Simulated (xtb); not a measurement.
**GeN₂H₇ (charge +1): geometry relaxation (part 1 of 3)**

GeN₂H₇, charge +1, SMILES [NH2][GeH2][NH3+], computed with GFN-FF (xtb 6.7.1).

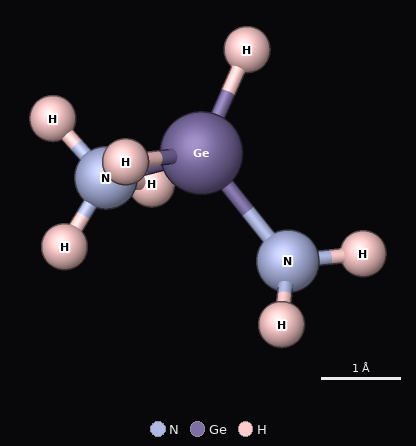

Figure 1. The structure as given in the input (ball-and-stick view, seen at a tilt). Sticks mark near contacts.

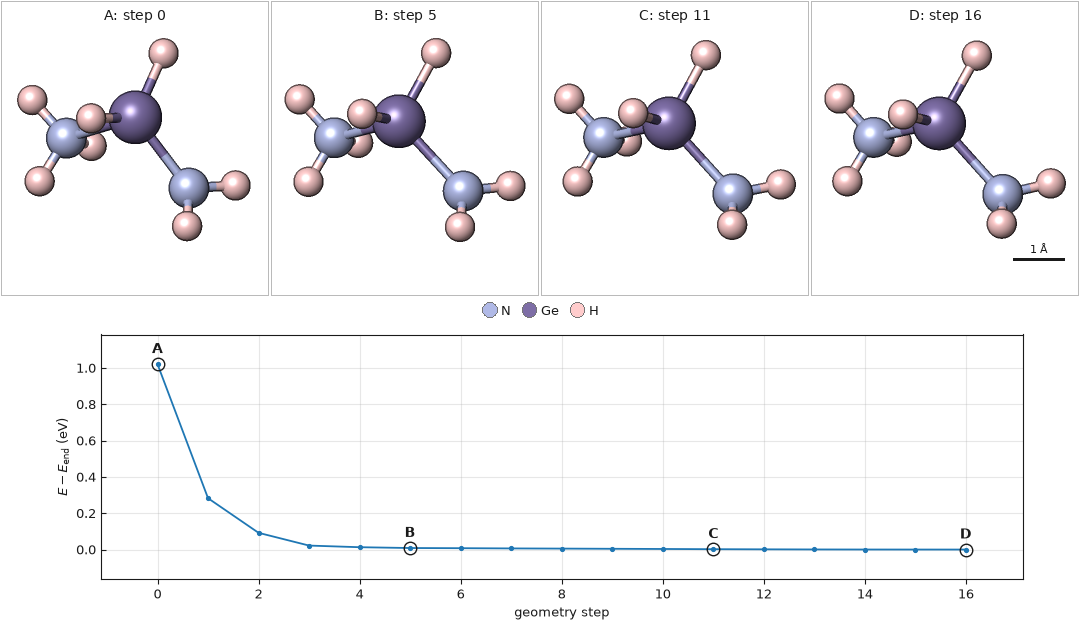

Figure 2. Frames of the relaxation (ball-and-stick view, seen at a tilt) above the curves, on which the letters mark them (steps are counted from 0).

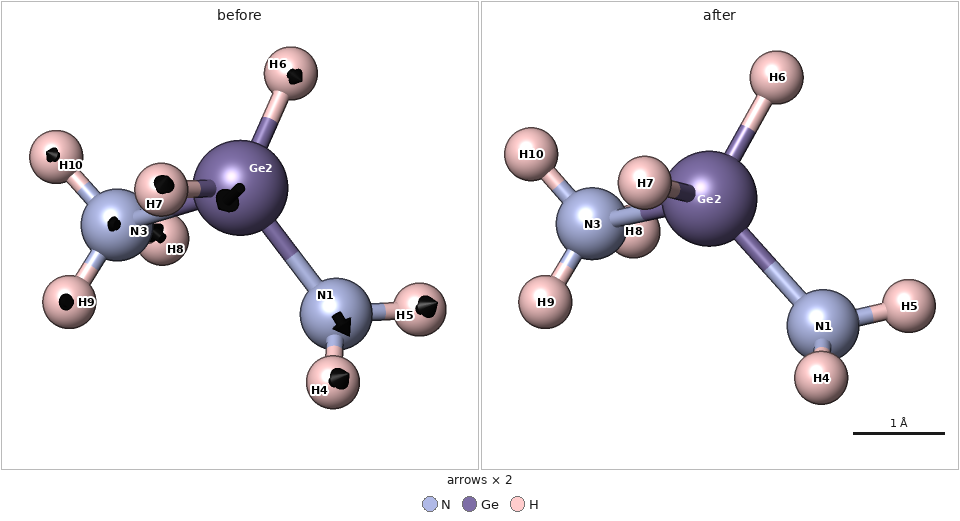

Figure 3. Before (left) and after (right) the relaxation, at one scale (ball-and-stick view, seen at a tilt). The black arrows give the displacements, magnified 2 times. The energy falls by 1.021 eV in 16 geometry steps. The largest move after the best rigid fit is that of Ge2, 0.29 Å. Largest moves by element: Ge 0.29 Å, H 0.17 Å, N 0.15 Å. Among the contacts that change: Ge2–H7 1.341 → 1.555 Å, Ge2–N3 2.111 → 1.906 Å, N1–Ge2 1.758 → 1.889 Å, Ge2–H6 1.490 → 1.555 Å. Among the angles that change: H6–Ge2–H7 122.6° → 105.4°, N3–Ge2–H6 97.7° → 109.5°, N1–Ge2–N3 101.1° → 112.9°. (Atoms are counted from 1 in the order of the input.)

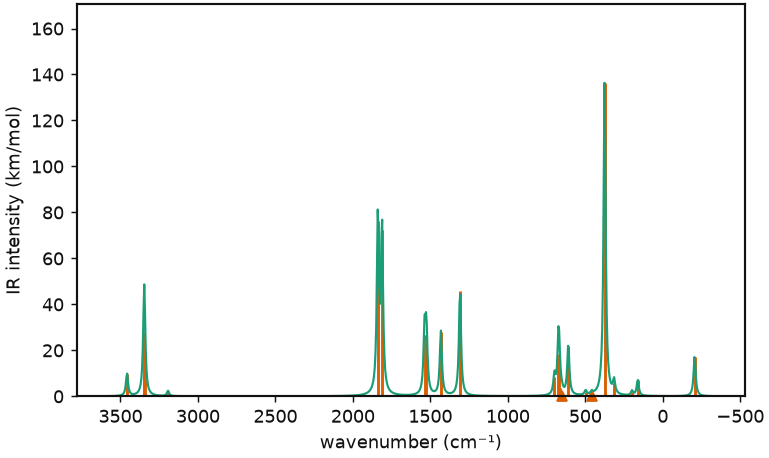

Figure 4. Harmonic infrared spectrum, unscaled: sticks (degenerate modes added up, dark ones marked on the axis) with a Lorentzian envelope of 16 cm⁻¹ full width, scaled to the tallest stick; imaginary modes are drawn at negative wavenumbers. 24 modes from 206i to 3458 cm⁻¹, 1 imaginary beyond 8i (206i cm⁻¹): a first-order saddle point, if the geometry is stationary. The strongest line is at 375 cm⁻¹ (136 km/mol).

The input that produced these results follows, with the program's output.

### The input (geom.xyz)
```
10

N     -0.866583     0.232846    -1.351579
Ge     0.322477     0.872336    -0.225939
N      0.690447    -0.819394     0.982611
H     -0.635203     0.007776    -2.309669
H     -1.851443     0.448706    -1.275399
H     -0.221093     1.762076     0.838481
H      1.559360     1.012450    -0.723900
H     -0.184703    -1.175864     1.371921
H      1.103327    -1.575034     0.432421
H      1.320077    -0.625814     1.763171
```

Run as:
```bash
xtb geom.xyz --gff --ohess normal --json --chrg 1 --parallel 1 | tee out.txt
```

### The program's output
```
* xtb version 6.7.1
   ID    Z sym.   atoms
    1    7 N      1, 3
    2   32 Ge     2
    3    1 H      4-10

           -------------------------------------------------
          |                Calculation Setup                |
           -------------------------------------------------

          program call               : xtb geom.xyz --gff --ohess normal --json --chrg 1 --parallel 1
          coordinate file            : geom.xyz
          omp threads                :                     1

          ==================== Thresholds ====================
          CN  :   150.00000
          rep :   500.00000
          disp:  2500.00000
          HB1 :   250.00000
          HB2 :   450.00000

          Pauling EN used:
          Z : 1  EN :  2.20
          Z : 7  EN :  3.04
          Z :32  EN :  2.01
          electric field strengths (au): 0.000

           -------------------------------------------------
          |           Force Field Initialization            |
           -------------------------------------------------

          distances ...
          ----------------------------------------
          generating topology and atomic info file ...
          pair mat ...
          computing topology distances matrix with Floyd-Warshall algo ...
          making topology EEQ charges ...
          #fragments for EEQ constrain: 1
          ----------------------------------------
          generating topology and atomic info file ...
          pair mat ...
          computing topology distances matrix with Floyd-Warshall algo ...
          making topology EEQ charges ...
          #fragments for EEQ constrain: 1
          rings ...
          # BATM   42
          # H in HB   7

  atom   neighbors  erfCN metchar sp-hybrid imet pi  qest     coordinates
    1  N       3    2.79   0.00         3    0    0  -0.288   -1.637605    0.440015   -2.554114
    2  Ge      4    3.43   0.04         3    0    0   0.294    0.609393    1.648476   -0.426963
    3  N       4    3.43   0.00         3    0    0  -0.362    1.304756   -1.548430    1.856866
    4  H       1    0.98   0.00         0    0    0   0.234   -1.200360    0.014695   -4.364642
    5  H       1    0.98   0.00         0    0    0   0.234   -3.498720    0.847931   -2.410155
    6  H       1    0.97   0.01         0    0    0   0.103   -0.417805    3.329841    1.584499
    7  H       1    0.98   0.00         0    0    0   0.103    2.946763    1.913253   -1.367973
    8  H       1    0.98   0.00         0    0    0   0.227   -0.349038   -2.222061    2.592555
    9  H       1    0.98   0.00         0    0    0   0.227    2.084986   -2.976383    0.817157
   10  H       1    0.98   0.00         0    0    0   0.227    2.494584   -1.182617    3.331910

          #atoms :   10
          #bonds :   9
          #angl  :   15
          #tors  :   16
          #nmol  :   1
          #optfrag :   1
           -------------------------------------------------
          |                   G F N - F F                   |
          |          A general generic force-field          |
          |                  Version 1.0.3                  |
           -------------------------------------------------
          Number of HB bonds (bound hydrogen)     12
          Number of HB bonds (unbound hydrogen)   30
          Number of XB bonds                      0

 E+G (total)                   0 d,  0 h,  0 min,  0.000 sec
 distance/D3 list               ...        0 min,  0.000 sec (  1.048%)
 non bonded repulsion           ...        0 min,  0.000 sec ( 14.543%)
 dCN                            ...        0 min,  0.000 sec (  4.869%)
 EEQ energy and q               ...        0 min,  0.000 sec (  9.874%)
 D3                             ...        0 min,  0.000 sec ( 12.020%)
 EEQ gradient                   ...        0 min,  0.000 sec (  5.777%)
 bonds                          ...        0 min,  0.000 sec (  9.135%)
 bend and torsion               ...        0 min,  0.000 sec ( 12.503%)
 bonded ATM                     ...        0 min,  0.000 sec (  6.290%)
 HB/XB (incl list setup)        ...        0 min,  0.000 sec ( 18.455%)

         :::::::::::::::::::::::::::::::::::::::::::::::::::::
         ::                     SUMMARY                     ::
         :::::::::::::::::::::::::::::::::::::::::::::::::::::
         :: total energy               0.226907477490 Eh    ::
         :: gradient norm              0.137603325076 Eh/a0 ::
         ::.................................................::
         :: bond energy               -1.188436321151 Eh    ::
         :: angle energy               0.038713658707 Eh    ::
         :: torsion energy             0.003453572647 Eh    ::
         :: repulsion energy           0.063473667717 Eh    ::
         :: electrostat energy         1.312651557167 Eh    ::
         :: dispersion energy         -0.002926361292 Eh    ::
         :: HB energy                 -0.000000004833 Eh    ::
         :: XB energy                  0.000000000000 Eh    ::
         :: bonded atm energy         -0.000022291473 Eh    ::
         :: external energy            0.000000000000 Eh    ::
         :: add. restraining           0.000000000000 Eh    ::
         :: total charge               1.000000000000 e     ::
         :::::::::::::::::::::::::::::::::::::::::::::::::::::

      -----------------------------------------------------------
     |                   =====================                   |
     |                        A N C O P T                        |
     |                   =====================                   |
     |               Approximate Normal Coordinate               |
     |                Rational Function Optimizer                |
      -----------------------------------------------------------
      -----------------------------------------------------------
     |                   =====================                   |
     |                        A N C O P T                        |
     |                   =====================                   |
     |               Approximate Normal Coordinate               |
     |                Rational Function Optimizer                |
      -----------------------------------------------------------

          ...................................................
          :                      SETUP                      :
          :.................................................:
          :   optimization level            normal          :
          :   max. optcycles                   200          :
          :   ANC micro-cycles                  20          :
          :   degrees of freedom                24          :
          :.................................................:
          :   RF solver                   davidson          :
          :   write xtbopt.log                true          :
          :   linear?                        false          :
          :   energy convergence         0.5000000E-05 Eh   :
          :   grad. convergence          0.1000000E-02 Eh/α :
          :   maxmium RF displ.          1.0000000          :
          :   Hlow (freq-cutoff)         0.1000000E-01      :
          :   Hmax (freq-cutoff)         5.0000000          :
          :   S6 in model hess.         20.0000000          :
          ...................................................

generating ANC from exact Hessian ...
Using GFN-FF Lindh-Hessian
 Shifting diagonal of input Hessian by    9.7624302056867306E-003
 Lowest  eigenvalues of input Hessian
    0.000000    0.000000    0.000000    0.000000    0.000000    0.000000
    0.010000    0.010147    0.015101    0.020010    0.030283    0.055009
    0.058320    0.067965    0.083798    0.125815    0.183763    0.252266
 Highest eigenvalues
    1.081811    1.210160    1.652141    1.663725    1.715703    1.989901

........................................................................
.............................. CYCLE    1 ..............................
........................................................................
 * total energy  :     0.2269075 Eh     change        0.0000000E+00 Eh
   gradient norm :     0.1376033 Eh/α   predicted     0.0000000E+00 (   0.00%)
   displ. norm   :     0.3062602 α      lambda       -0.3420180E-01
   maximum displ.:     0.2161293 α      in ANC's #13, #11, #10, ...

........................................................................
.............................. CYCLE    2 ..............................
........................................................................
 * total energy  :     0.1997795 Eh     change       -0.2712797E-01 Eh
   gradient norm :     0.0746005 Eh/α   predicted    -0.1870487E-01 ( -31.05%)
   displ. norm   :     0.4322583 α      lambda       -0.2271231E-01
   maximum displ.:     0.2346572 α      in ANC's #5, #13, #11, ...

........................................................................
.............................. CYCLE    3 ..............................
........................................................................
 * total energy  :     0.1927744 Eh     change       -0.7005072E-02 Eh
   gradient norm :     0.0455190 Eh/α   predicted    -0.1347803E-01 (  92.40%)
   displ. norm   :     0.1593522 α      lambda       -0.5100275E-02
   maximum displ.:     0.0817148 α      in ANC's #11, #3, #13, ...
```

Run time: the xtb run behind this (10 atoms in its input) took 0.04 s of wall time on one thread of Intel Xeon Platinum 8488C (Sapphire Rapids). The host was shared with other jobs.
